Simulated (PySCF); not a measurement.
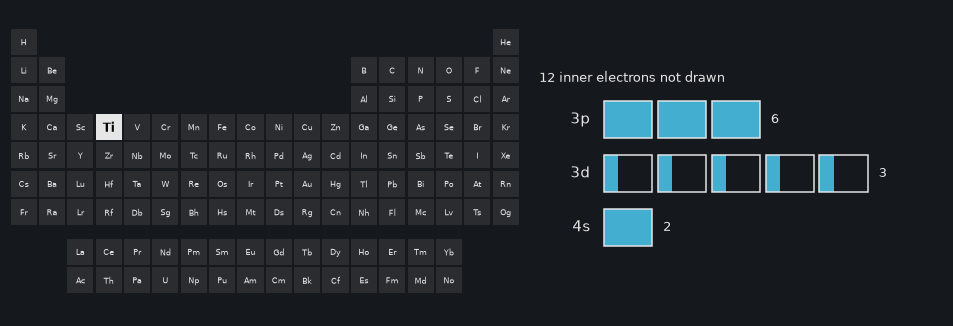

**Figure 1.** Left, the place of titanium in the periodic table; right, the outer shells of the nominal configuration: a box for each of the 2l + 1 orbitals, shaded by the share of the shell that is filled, with the electron count at the right.

Ti⁻: atomic calculation

- system: Ti⁻, configuration 1s2 2s2 2p6 3s2 3p6 3d3 4s2, multiplicity 4.
- method: unrestricted CAM-B3LYP, aug-cc-pVTZ, non-relativistic, point nucleus (PySCF)

### Input
```python
from pyscf import gto, scf, dft, mp, cc
import basis_set_exchange as bse
mol = gto.M(atom="Ti 0 0 0", charge=-1, spin=3, symmetry="D2h",
            basis=gto.basis.parse(bse.get_basis("aug-cc-pVTZ", elements=["Ti"], fmt="nwchem")))
mf = dft.UKS(mol, xc="CAMB3LYP")
mf.irrep_nelec = {'Ag': (4, 4), 'B1g': (1, 0), 'B2g': (1, 0), 'B3g': (1, 0), 'B1u': (2, 2), 'B2u': (2, 2), 'B3u': (2, 2)}
mf.kernel()
```

The script is an equivalent of what the driver set up; the driver started from orbitals of its own, so the log can be shorter than this script's would be, and it computed the properties (radii, ⟨L²⟩, response) afterwards. It held the occupations shell by shell, which the script's counts by irreducible representation don't always enforce.

### The program's output (extracts)
```
damping factor = 0
level_shift factor = 0
DIIS = <class 'pyscf.scf.diis.CDIIS'>
diis_start_cycle = 1
diis_space = 10
diis_damp = 0
SCF conv_tol = 1e-09
SCF conv_tol_grad = None
number electrons alpha = 13  beta = 10
XC functionals = CAMB3LYP
    T. Yanai, D. P. Tew, and N. C. Handy.,  Chem. Phys. Lett. 393, 51 (2004)
cycle= 1 E= -849.40533094358  delta_E= -0.0161  |g|= 0.0209  |ddm|= 3.11
cycle= 2 E= -849.407881885745  delta_E= -0.00255  |g|= 0.0227  |ddm|= 0.87
cycle= 3 E= -849.408434109432  delta_E= -0.000552  |g|= 0.0082  |ddm|= 0.262
cycle= 4 E= -849.409246214211  delta_E= -0.000812  |g|= 0.00387  |ddm|= 0.53
cycle= 5 E= -849.409405666684  delta_E= -0.000159  |g|= 0.00152  |ddm|= 0.228
cycle= 6 E= -849.409416303234  delta_E= -1.06e-05  |g|= 0.0003  |ddm|= 0.0465
cycle= 7 E= -849.409416791422  delta_E= -4.88e-07  |g|= 0.000154  |ddm|= 0.00404
cycle= 8 E= -849.40941685207  delta_E= -6.06e-08  |g|= 1.23e-05  |ddm|= 0.00222
cycle= 9 E= -849.409416854093  delta_E= -2.02e-09  |g|= 1.75e-06  |ddm|= 0.000505
cycle= 10 E= -849.409416854126  delta_E= -3.26e-11  |g|= 5.1e-07  |ddm|= 0.000127
converged SCF energy = -849.409416854126  <S^2> = 3.7764208  2S+1 = 4.0131886
```

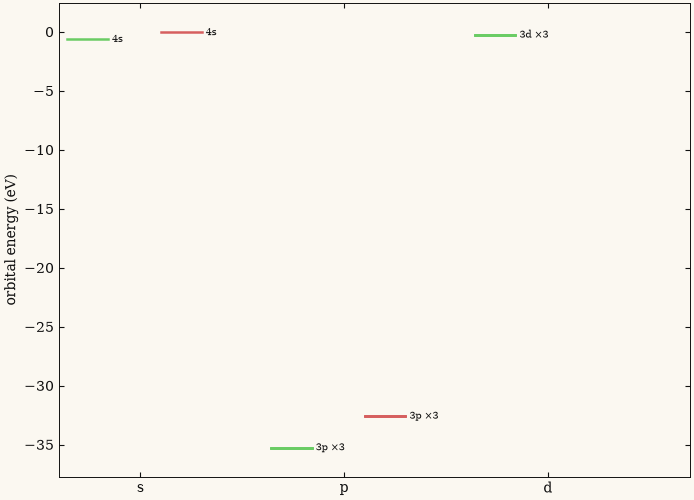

**Figure 2.** Orbital energies of the mean field, from the top down to −35.3 eV, by angular momentum, α spin at the left of each column and β at the right; ×n counts the orbitals under one label. The highest filled orbital is 4s β at −0.0569 eV, the lowest empty one p α at 2.52 eV.

### Summary

| quantity | value |
| --- | --- |
| outcome | converged |
| total energy | −849.409417 hartree |
| kinetic energy | 848.034189 hartree |
| ⟨S²⟩ | 3.776 |
| ⟨L²⟩ | 12.01 |
| SCF iterations | 10 |
| hardware | 1 CPU thread, shared host |
| CPU time | 8.4 s (integrals apart) |
